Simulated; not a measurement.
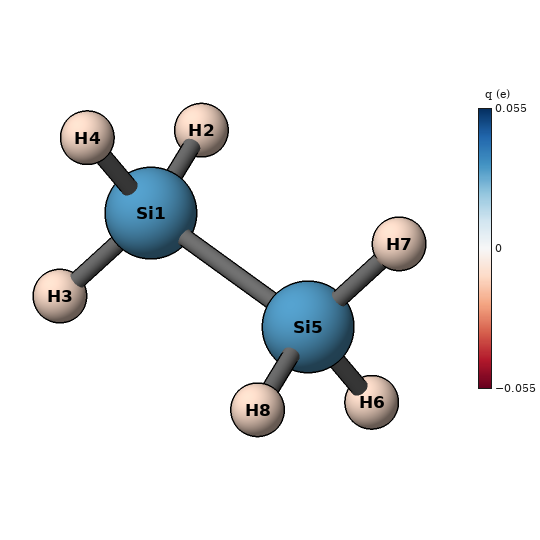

Atoms are coloured by their Mulliken charges. The geometry was computed by an optimisation with PBE0-D4/def2-TZVP. Level of theory: RKS PBE0-D4/def2-TZVP.

Give the Mulliken charges atom by atom.

```csv
atom,value (e)
Si1,0.03
H2,−0.01
H3,−0.01
H4,−0.01
Si5,0.03
H6,−0.01
H7,−0.01
H8,−0.01
```

Mulliken values depend strongly on the basis set and can even reverse the polarity of a bond.

Cost: the PBE0-D4/def2-TZVP vibrational analysis behind this (8 atoms in its input) took 16 s of wall time on 8 threads of Arm Neoverse V2. The host was shared, so the time is rough. The program was a development build.
